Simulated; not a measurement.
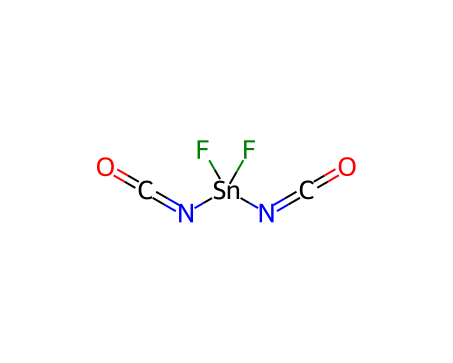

Simulated data, not a measurement (program: the program).

2D structure.

Question: Transcribe the drawing into SMILES.

Answer: O=C=[N][Sn]([F])([F])[N]=C=O

Question: What is the molecular formula?

Answer: C2F2N2O2Sn.

Question: An optimisation with PBE0-D4/def2-TZVP gave a structure of which point group?

Answer: C2v. Other conformers may differ.
